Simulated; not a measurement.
## The Al2O2 monolayer under a gate

How does the Al2O2 monolayer take up charge from its gate?

Main program and level: unnamed code; plane-wave DFT, PBE-D3(BJ), built-in PAW.

### Step 1. Set-up

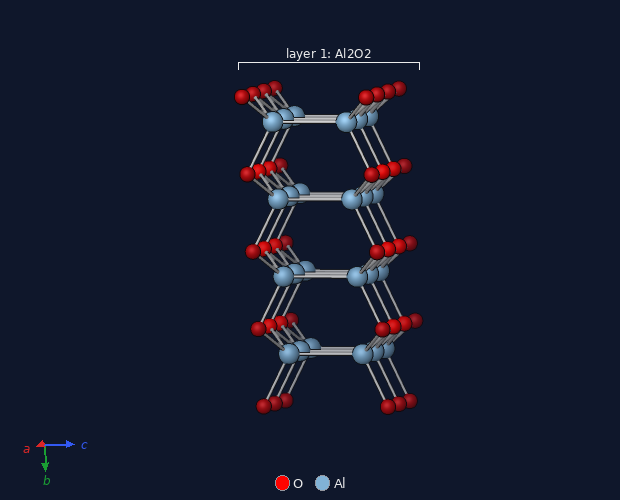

Start, viewed from the side, with the c axis across the page; oxygen red, aluminium light blue. 2×3×1 cells are drawn. Some periodic images of atoms are drawn too.

The cell holds 4 atoms: 2 O and 2 Al. Cell: a = 2.964 Å, b = 2.964 Å, c = 39.171 Å, α = 90.0°, β = 90.0°, γ = 120.0°. Vacuum lies along c.

### Step 2. Relaxing the slab

The starting cell is a guess, so the in-plane lattice and the atoms are relaxed first, with the slab cut off from its images along the normal.

Input file input.yaml:

```yaml
crystal:
  lattice:
    - [2.964, 0.0, 0.0]
    - [-1.482, 2.5668992968, 0.0]
    - [0.0, 0.0, 39.171142635]
  atoms:
    - { symbol: O, position: [0.3333333333, 0.6666666667, 0.448033905] }
    - { symbol: Al, position: [0.0, 0.0, 0.4691099131] }
    - { symbol: Al, position: [0.0, 0.0, 0.5308900869] }
    - { symbol: O, position: [0.3333333333, 0.6666666667, 0.551966095] }
  periodic: [true, true, false]
kpoints:
  mp_grid: { grid: [12, 12, 1] }
hamiltonian:
  xc: pbe
  dispersion: d3bj
scf:
  occupations: { method: fermi_dirac, width: 0.05 }
  convergence: { dr2_threshold: 1.0e-09 }
relax:
  f_tol: 0.004
  max_steps: 90
  cell: {}
output:
  write_potential: true
  write_density: true
  volumetric_format: npy
```

The run is started by

```
$ dft run input.yaml --threads 2 --pin off --max-ram 3072MiB --backend cpu --events-out ev --progress --plain --runs-dir out
```

Numbers of over 12 decimals in the logs are rounded to 6 here.

Log:

```text
Warning: relax.cell: scf.convergence.dr2_threshold = 1e-9 eV is looser than the 2.02023206693e-10 eV advised for a relaxation that steers and ends on the stress (1e-10 eV for each atom of the cell: 4, times the square of relax.cell.stress_2d_tol = 0.05 N/m over 14.1 Å (the atoms' height at the walk's start and 5 Å past either face), 3.553e-2 GPa, over a crystal's default 0.05). What an SCF threshold leaves in a stress goes as its square root, and in the free energy as the threshold itself, and one threshold admits the most on a small cell: [figures from the program's tests cut] Set scf.convergence.dr2_threshold to 2.02023206693e-10 eV or tighter. [rest of the remark cut]
Engine: dft, aarch64-unknown-linux-gnu
Pseudopotentials: kind: paw
Pseudopotential: O, paw, valence charge 6, recommended cutoff 420 eV (normal), O.paw
Pseudopotential: Al, paw, valence charge 3, recommended cutoff 420 eV (normal), Al.paw
Functional definition: PBE
  parameter kappa = 0.804
  parameter beta = 0.066725
  exchange = pbe_x(kappa = kappa, mu = beta*pi^2/3)
  correlation = pbe_c(beta = beta)
Crystal: 4 atoms, lattice volume = 298.025 Å³
Basis set: ecut = 420 eV, 5687 PW (Γ), exchange–correlation on 40×40×540 points (8 copies of the dense FFT grid, shifted against one another)
Bands: 13, of which v1, the nominal top of the filled ones, is band 9 counted from 1 (8 counted from 0)
Symmetry: 12 space group operations
Space group: P-6m2 (ITA 187), of the structure as read, at distance tolerance 6.7e-5 Å
k-points: 19 of 144 (time reversal used)
Non-local potential: O, projectors of the file, l = 0: 2, l = 1: 2, l = 2: 1
Non-local potential: Al, projectors of the file, l = 0: 2, l = 1: 2, l = 2: 1
PAW form: soft (Blöchl's): semilocal exchange-correlation on the pseudo side does not see the compensation charge
PAW one-centre angular grid: O, 110 points (default); XC on 64 Gauss nodes
PAW one-centre angular grid: Al, 110 points (default); XC on 64 Gauss nodes
Initial density: superposition of atomic densities (neutral atoms: chi_scale 0, normalization atom), corrected by the library's trained network
Initial wavefunctions: pseudopotential atomic-orbital guess
Functional: x = pbe(κ = 0.804, μ = 0.219515), c = pbe(β = 0.066725)
SCF iter   1: F=—  HF=-2214.005665 eV  |F-HF|=—  |Δ(HF+E_count)|=         —  Δρ=3.47e-3  dr2=3.72e-2  ethr=1.77e-3  ⟨swp⟩=13.7  Hψ=2814  notcnv=0
preconditioner: auto → Resta (q_TF=auto, 1.709 Å⁻¹)  ε∞=1.5  [insulator: Δε(μ)=1.576 eV  Ē_g=12.772 eV  σ=0.050 eV  W_gap=1.00  n_scr=20 (ndim 8)  ℏωp=9.1 eV  f_vac=0.803  D(μ)=0.00/eV (n_scr^D=0)  ε∞_Penn≈1.5  vacuum switching on, ρ_ref=1.2e-2 e/Å³]
SCF iter   2: F=—  HF=-2214.004214 eV  |F-HF|=—  |Δ(HF+E_count)|=   1.45e-3  Δρ=2.35e-3  dr2=1.76e-2  ethr=2.06e-4  ⟨swp⟩=4.2  Hψ=779  notcnv=0
SCF iter   3: F=—  HF=-2214.000985 eV  |F-HF|=—  |Δ(HF+E_count)|=   3.23e-3  Δρ=7.67e-4  dr2=1.14e-3  ethr=9.76e-5  ⟨swp⟩=2.9  Hψ=511  notcnv=0
SCF iter   4: F=—  HF=-2214.002572 eV  |F-HF|=—  |Δ(HF+E_count)|=   1.59e-3  Δρ=9.61e-5  dr2=1.57e-5  ethr=6.34e-6  ⟨swp⟩=4.1  Hψ=661  notcnv=0
SCF iter   5: F=—  HF=-2214.002586 eV  |F-HF|=—  |Δ(HF+E_count)|=   1.43e-5  Δρ=2.26e-5  dr2=7.78e-7  ethr=8.75e-8  ⟨swp⟩=3.3  Hψ=638  notcnv=0
SCF iter   6: F=—  HF=-2214.002600 eV  |F-HF|=—  |Δ(HF+E_count)|=   1.36e-5  Δρ=4.52e-6  dr2=4.29e-8  ethr=4.32e-9  ⟨swp⟩=3.2  Hψ=543  notcnv=0
SCF iter   7: F=—  HF=-2214.002600 eV  |F-HF|=—  |Δ(HF+E_count)|=   1.41e-8  Δρ=7.72e-7  dr2=1.93e-9  ethr=2.38e-10  ⟨swp⟩=3.2  Hψ=538  notcnv=0
SCF iter   8: F=-2214.002600 eV  HF=-2214.002600 eV  |F-HF|=4.29e-10  |Δ(HF+E_count)|=   2.15e-9  Δρ=2.12e-7  dr2=8.88e-11  ethr=5.56e-12  ⟨swp⟩=11.3  Hψ=1899  notcnv=0
SCF 1 converged in 8 iterations: F = -2214.002600 eV  dr2 = 8.88e-11
  greatest PAW one-centre occupation: 0.864 electrons in one spin orbital (limit 2), on the O atom at site 3 (counted from 0), in its partial waves of l = 0
relax step   1: F+E_penalty+E_count = -2214.00260011 eV  Δ(F+E_penalty+E_count) = +0.000e0 eV  max|allowed force component| = 3.690e0 eV/Å  Δτ_max = 0.0000 Å  P = -5.744 N/m  Ω = 298.025 Å³  fix = [c, alpha, beta]  reactions: c -0.000 N/m  (8 SCF iters, accepted)
Crystal: 4 atoms, lattice volume = 308.007 Å³
Basis set: ecut = 420 eV, 5855 PW (Γ), exchange–correlation on 40×40×540 points (8 copies of the dense FFT grid, shifted against one another)
Initial density: handed on by an earlier stage of this run
Initial wavefunctions: those handed on with the density
iter 1 solved again at ethr=7.52e-4 eV; its pass at ethr=3.10e-3 eV (dr2=1.35e-1 eV) is discarded
SCF iter   1: F=—  HF=-2214.457363 eV  |F-HF|=—  |Δ(HF+E_count)|=         —  Δρ=4.28e-3  dr2=1.36e-1  ethr=7.52e-4  ⟨swp⟩=1.8  Hψ=2476  notcnv=0
preconditioner: auto → Resta (q_TF=auto, 1.700 Å⁻¹)  ε∞=1.5  [insulator: Δε(μ)=1.540 eV  Ē_g=13.102 eV  σ=0.050 eV  W_gap=1.00  n_scr=20 (ndim 8)  ℏωp=9.0 eV  f_vac=0.805  D(μ)=0.00/eV (n_scr^D=0)  ε∞_Penn≈1.5  vacuum switching on, ρ_ref=1.2e-2 e/Å³]
SCF iter   2: F=—  HF=-2214.410472 eV  |F-HF|=—  |Δ(HF+E_count)|=   4.69e-2  Δρ=1.69e-3  dr2=5.52e-3  ethr=7.52e-4  ⟨swp⟩=3.5  Hψ=542  notcnv=0
SCF iter   3: F=—  HF=-2214.410631 eV  |F-HF|=—  |Δ(HF+E_count)|=   1.60e-4  Δρ=8.00e-4  dr2=1.18e-3  ethr=3.07e-5  ⟨swp⟩=3.1  Hψ=726  notcnv=0
SCF iter   4: F=—  HF=-2214.410808 eV  |F-HF|=—  |Δ(HF+E_count)|=   1.77e-4  Δρ=4.93e-4  dr2=6.11e-4  ethr=6.54e-6  ⟨swp⟩=2.6  Hψ=447  notcnv=0
SCF iter   5: F=—  HF=-2214.410758 eV  |F-HF|=—  |Δ(HF+E_count)|=   5.00e-5  Δρ=1.14e-4  dr2=3.06e-5  ethr=3.39e-6  ⟨swp⟩=2.7  Hψ=453  notcnv=0
SCF iter   6: F=—  HF=-2214.410805 eV  |F-HF|=—  |Δ(HF+E_count)|=   4.74e-5  Δρ=2.31e-5  dr2=1.61e-6  ethr=1.70e-7  ⟨swp⟩=2.6  Hψ=496  notcnv=0
SCF iter   7: F=—  HF=-2214.410819 eV  |F-HF|=—  |Δ(HF+E_count)|=   1.40e-5  Δρ=1.39e-6  dr2=3.84e-9  ethr=8.95e-9  ⟨swp⟩=3.1  Hψ=538  notcnv=0
SCF iter   8: F=-2214.410819 eV  HF=-2214.410819 eV  |F-HF|=8.05e-11  |Δ(HF+E_count)|=   6.87e-9  Δρ=2.61e-7  dr2=1.40e-10  ethr=5.56e-12  ⟨swp⟩=12.3  Hψ=2034  notcnv=0
SCF 2 converged in 8 iterations: F = -2214.410819 eV  dr2 = 1.40e-10
  greatest PAW one-centre occupation: 0.861 electrons in one spin orbital (limit 2), on the O atom at site 3 (counted from 0), in its partial waves of l = 0
relax step   2: F+E_penalty+E_count = -2214.41081930 eV  Δ(F+E_penalty+E_count) = -4.082e-1 eV  max|allowed force component| = 7.512e-1 eV/Å  Δτ_max = 0.0878 Å  P = -6.468 N/m  Ω = 308.007 Å³  energy of the carried Pulay correction = -5.323e-3 eV  fix = [c, alpha, beta]  reactions: c -0.000 N/m  (8 SCF iters, accepted)
Crystal: 4 atoms, lattice volume = 301.567 Å³
Basis set: ecut = 420 eV, 5723 PW (Γ), exchange–correlation on 40×40×540 points (8 copies of the dense FFT grid, shifted against one another)
iter 1 solved again at ethr=1.46e-4 eV; its pass at ethr=3.10e-3 eV (dr2=2.63e-2 eV) is discarded
SCF iter   1: F=—  HF=-2214.496415 eV  |F-HF|=—  |Δ(HF+E_count)|=         —  Δρ=2.83e-3  dr2=2.83e-2  ethr=1.46e-4  ⟨swp⟩=2.2  Hψ=2252  notcnv=0
preconditioner: auto → Resta (q_TF=auto, 1.706 Å⁻¹)  ε∞=1.5  [insulator: Δε(μ)=1.351 eV  Ē_g=13.442 eV  σ=0.050 eV  W_gap=1.00  n_scr=20 (ndim 8)  ℏωp=9.1 eV  f_vac=0.806  D(μ)=0.00/eV (n_scr^D=0)  ε∞_Penn≈1.5  vacuum switching on, ρ_ref=1.3e-2 e/Å³]
SCF iter   2: F=—  HF=-2214.486463 eV  |F-HF|=—  |Δ(HF+E_count)|=   9.95e-3  Δρ=9.42e-4  dr2=2.23e-3  ethr=1.46e-4  ⟨swp⟩=3.0  Hψ=573  notcnv=0
SCF iter   3: F=—  HF=-2214.486040 eV  |F-HF|=—  |Δ(HF+E_count)|=   4.23e-4  Δρ=3.76e-4  dr2=4.56e-4  ethr=1.24e-5  ⟨swp⟩=2.9  Hψ=507  notcnv=0
SCF iter   4: F=—  HF=-2214.485953 eV  |F-HF|=—  |Δ(HF+E_count)|=   8.76e-5  Δρ=1.53e-4  dr2=3.37e-5  ethr=2.53e-6  ⟨swp⟩=3.0  Hψ=469  notcnv=0
SCF iter   5: F=—  HF=-2214.486031 eV  |F-HF|=—  |Δ(HF+E_count)|=   7.87e-5  Δρ=2.55e-5  dr2=1.70e-6  ethr=1.87e-7  ⟨swp⟩=2.9  Hψ=517  notcnv=0
SCF iter   6: F=—  HF=-2214.486043 eV  |F-HF|=—  |Δ(HF+E_count)|=   1.20e-5  Δρ=4.58e-6  dr2=3.16e-8  ethr=9.43e-9  ⟨swp⟩=3.2  Hψ=529  notcnv=0
SCF iter   7: F=-2214.486043 eV  HF=-2214.486043 eV  |F-HF|=1.22e-10  |Δ(HF+E_count)|=   7.90e-9  Δρ=3.26e-7  dr2=2.18e-10  ethr=5.56e-12  ⟨swp⟩=9.8  Hψ=2169  notcnv=0
SCF 3 converged in 7 iterations: F = -2214.486043 eV  dr2 = 2.18e-10
  greatest PAW one-centre occupation: 0.862 electrons in one spin orbital (limit 2), on the O atom at site 0 (counted from 0), in its partial waves of l = 0
relax step   3: F+E_penalty+E_count = -2214.48604314 eV  Δ(F+E_penalty+E_count) = -7.522e-2 eV  max|allowed force component| = 1.637e-1 eV/Å  Δτ_max = 0.0207 Å  P = -2.840 N/m  Ω = 301.567 Å³  energy of the carried Pulay correction = -1.909e-3 eV  fix = [c, alpha, beta]  reactions: c -0.000 N/m  (7 SCF iters, accepted)
[...]
relax step   4: F+E_penalty+E_count = -2214.50237390 eV  Δ(F+E_penalty+E_count) = -1.633e-2 eV  max|allowed force component| = 6.906e-2 eV/Å  Δτ_max = 0.0067 Å  P = -0.153 N/m  Ω = 295.582 Å³  energy of the carried Pulay correction = +1.330e-3 eV  fix = [c, alpha, beta]  reactions: c -0.000 N/m  (7 SCF iters, accepted)
[...]
relax step   5: F+E_penalty+E_count = -2214.50268373 eV  Δ(F+E_penalty+E_count) = -3.098e-4 eV  max|allowed force component| = 1.471e-3 eV/Å  Δτ_max = 0.0062 Å  P = +0.008 N/m  Ω = 295.652 Å³  energy of the carried Pulay correction = +1.292e-3 eV  fix = [c, alpha, beta]  reactions: c +0.000 N/m  (6 SCF iters, accepted)
Initial wavefunctions: pseudopotential atomic-orbital guess (no wavefunctions were taken with the density)
iter 1 solved again at ethr=4.17e-7 eV; its pass at ethr=3.10e-3 eV (dr2=7.51e-5 eV) is discarded
SCF iter   1: F=—  HF=-2214.501434 eV  |F-HF|=—  |Δ(HF+E_count)|=         —  Δρ=2.49e-5  dr2=2.50e-7  ethr=4.17e-7  ⟨swp⟩=5.2  Hψ=3643  notcnv=0
preconditioner: auto → Resta (q_TF=auto, 1.711 Å⁻¹)  ε∞=1.5  [insulator: Δε(μ)=1.274 eV  Ē_g=13.526 eV  σ=0.050 eV  W_gap=1.00  n_scr=20 (ndim 8)  ℏωp=9.2 eV  f_vac=0.806  D(μ)=0.00/eV (n_scr^D=0)  ε∞_Penn≈1.5  vacuum switching on, ρ_ref=1.3e-2 e/Å³]
SCF iter   2: F=—  HF=-2214.501496 eV  |F-HF|=—  |Δ(HF+E_count)|=   6.26e-5  Δρ=1.18e-5  dr2=7.48e-8  ethr=1.39e-9  ⟨swp⟩=3.9  Hψ=630  notcnv=0
SCF iter   3: F=—  HF=-2214.501497 eV  |F-HF|=—  |Δ(HF+E_count)|=   1.29e-7  Δρ=4.96e-6  dr2=3.08e-8  ethr=4.15e-10  ⟨swp⟩=2.7  Hψ=477  notcnv=0
SCF iter   4: F=-2214.501497 eV  HF=-2214.501497 eV  |F-HF|=4.32e-11  |Δ(HF+E_count)|=   7.46e-9  Δρ=7.64e-7  dr2=7.49e-10  ethr=5.56e-12  ⟨swp⟩=14.7  Hψ=2572  notcnv=0
SCF 6 converged in 4 iterations: F = -2214.501497 eV  dr2 = 7.49e-10
relax step   6: F+E_penalty+E_count = -2214.50149656 eV  Δ(F+E_penalty+E_count) = +1.187e-3 eV  max|allowed force component| = 1.329e-3 eV/Å  Δτ_max = 0.0000 Å  P = -0.043 N/m  Ω = 295.652 Å³  fix = [c, alpha, beta]  reactions: c -0.000 N/m  stress off target by 4.27e-2 N/m on what of the cell is left free  SCF on the basis re-selected at this cell (its energy is not comparable with the rows above)  (4 SCF iters)
basis re-selected at this cell: Δ(F+E_penalty+E_count) = +1.187e-3 eV, ΔP = -0.051 N/m vs the last step (what re-selecting the basis moved, of the pressure what is left beyond the Pulay correction that the steps carried, after the strain that the cell walked since its last selection, with what the two solves' SCF thresholds leave and, on support functions, any second-order correction that the steps lacked; it is no m [...]
WARN: The output density's exchange-correlation potential varies sharply where the density is thin. Do not read a vacuum level from v_tot or v_xc, or from such a field of the output density. On a cell that repeats whose density bears no net charge and no dipole along the vacuum's axis use v_es (v_loc + v_h of the components); under efield.dipole_correction with no amplitude use v_es + v_field, which holds any externa [...]
SCF converged after 4 iterations
Free energy (F): -2214.501497 eV
Harris-Foulkes:  -2214.501497 eV  (|F-HF|=4.32e-11)
Internal energy: -2214.501496 eV  (E = F + TS)
E sigma→0 (E₀):  -2214.501496 eV
Entropy (-TS):   -0.000000 eV (-0.000 meV/atom)
Fermi energy:    -4.317847 eV
--- Per-component energies (eV) ---
  E_band       = -241.875708
  E_kinetic    = 403.757582
  E_local      = -30734.683281  (includes V_loc(G=0)·N_el)
  E_nonlocal   = 115.963066
  E_hartree    = 15150.746193
  E_xc         = -228.764567
  E_vxc        = -248.426682  (∫ρ·V_xc dr)
  E_paw        = -1252.016353  (= ΣΔE_a)
  E_vpaw       = -79.983672  (= ΣTr[D̂ρ^β])
  E_aug_tail   = 0.005012  (compensation charges beyond the density's cutoff)
  E_ewald      = 14331.069291
  E_disp       = -0.578440  (pairwise vdW)
  E_smearing   = -0.000000  (= −TS)
  E_closure    = 0.000000  (closes the sum)
  Σ components = -2214.501497   (vs F -2214.501497, Δ=0.00e0)
--- Forces (eV/Å), atoms counted from 1 ---
  atom   1  O      0.00000000    -0.00000000    -0.00132857
  atom   2  Al    -0.00000000     0.00000000    -0.00089775
  atom   3  Al    -0.00000000     0.00000000     0.00089775
  atom   4  O      0.00000000    -0.00000000     0.00132857
  max |Σ_I F_I| component: 3.24e-16 eV/Å
--- 2D stress c σ (N/m, compression-positive) ---
       -0.042728      -0.000000      -0.000000
       -0.000000      -0.042728      -0.000000
        0.000000       0.000000       0.000000
  P = ½ c Tr σ = -0.0427 N/m
--- Band table (eV; the first three rows and the last of 19) ---
  k-point 0: bands = [... 5 lower, -9.4886, -9.4682, -9.4682, -7.3828, -3.1798, -1.0320, -0.2068, 0.0581]
  k-point 1: bands = [... 5 lower, -9.7856, -9.5378, -9.5161, -7.2198, -2.8456, -0.8389, -0.0637, 0.2361]
  k-point 2: bands = [... 5 lower, -10.1037, -9.6686, -9.6439, -6.9038, -2.0562, -0.3641, 0.3359, 0.7322]
  k-point 18: bands = [... 5 lower, -11.9939, -9.5251, -9.0712, -4.9437, -3.4849, -0.5631, 0.8733, 3.4557]
  the weakly bound empty levels are not read free of the cell's end (no_gap_told)
--- Relaxed structure (5 steps of the walk, 5 accepted, 1 SCFs on fresh bases) ---
  F+E_penalty+E_count = -2214.50149656 eV   max|allowed force component| = 1.329e-3 eV/Å   (the final SCF, on the basis selected at the relaxed cell)
  cell:  # Å, volume = 295.6524 Å³
    - [2.952176, 0.0, 0.0]
    - [-1.476088, 2.556660, 0.0]
    - [0.0, 0.0, 39.171142635]
  atoms:
    - { symbol: O, position: [0.333333, 0.666667, 0.449705] }
    - { symbol: Al, position: [0, -3.700743415524894e-17, 0.466719] }
    - { symbol: Al, position: [0, -3.700743415524894e-17, 0.533281] }
    - { symbol: O, position: [0.333333, 0.666667, 0.550295] }
```

The job ended after 38 s (2 threads of Arm Neoverse N1, shared host; peak memory 0.45 GiB; 75 s of CPU time).

The steps of the relaxation:

```tsv
step	energy less that of the first step (eV)	largest force component (eV/Å)	volume (Å³)
1	0.0000	3.6902	298.03
2	-0.4082	0.7512	308.01
3	-0.4834	0.1637	301.57
4	-0.4998	0.0691	295.58
5	-0.5001	0.0015	295.65
6*	-0.4989	0.0013	295.65
```

Relaxation steps marked * repeat the geometry before them on a plane-wave basis chosen anew for their cell, so energy and pressure can jump there.

The run keeps the 12 symmetry operations that it works with, so distortions that break them were not tested.

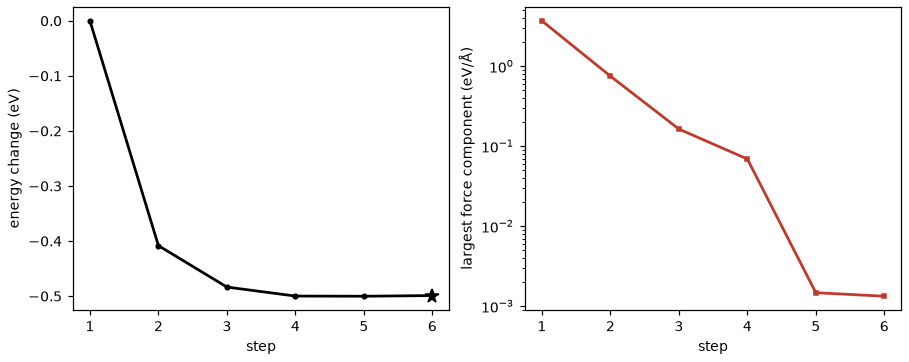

Energy and largest force along the relaxation. Stars mark steps on a basis chosen anew.

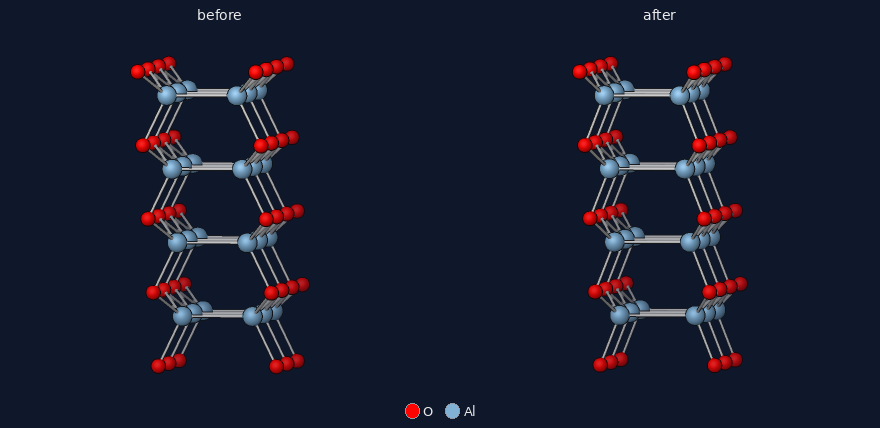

Before and after, at one scale.

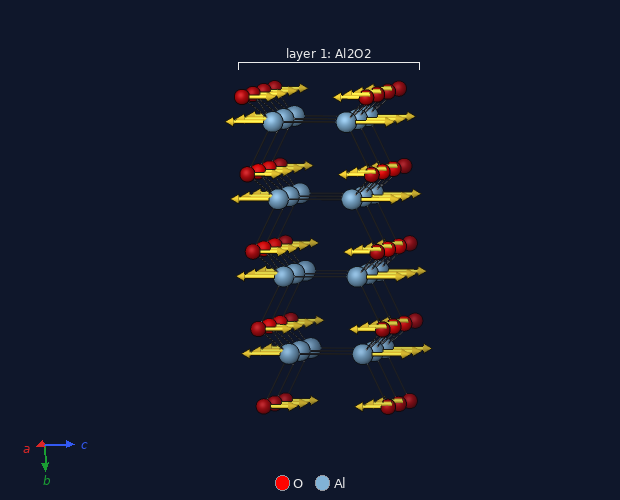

Displacements in the relaxation, exaggerated, measured against the changing cell; the longest in the cell stands for 0.09 Å. 2×3×1 cells are drawn. Some periodic images of atoms are drawn too.

```tsv
cell as run	before	after	change
a (Å)	2.964	2.952	-0.4 %
b (Å)	2.964	2.952	-0.4 %
```

The atoms that moved most (Å, along periodic axes as changes of fractional coordinates times the final cell, across vacuum about the mean position):

```tsv
atom	dx	dy	dz	length
Al3	0.000	0.000	0.094	0.094
Al2	0.000	0.000	-0.094	0.094
O4	0.000	0.000	-0.065	0.065
O1	0.000	0.000	0.065	0.065
```

The relaxed structure:

```xyz
4
Lattice="2.9522 0.0000 0.0000 -1.4761 2.5567 0.0000 0.0000 0.0000 39.1711" Properties=species:S:1:pos:R:3
O     0.0000    1.7044   17.6155
Al    0.0000    0.0000   18.2819
Al    0.0000    0.0000   20.8892
O     0.0000    1.7044   21.5557
```

The lattice constant a goes from 2.964 to 2.952 Å.

(Continued in part 2 of 3.)

[Logs are printed without paths, hosts, clocks, repeated set-up lines and the standing remarks that a program may print on its own settings, such as how far it seeks lower states.]

[Hosts, paths, dates, database ids (printed as entryN), source tags and the programs' standing remarks are cut or masked in the printed files.]

[Maps of the electrostatic potential energy from the program leave out the sawtooth potential of an applied field or a dipole correction, so their vacuum need not be flat; planar profiles and work functions include it.]
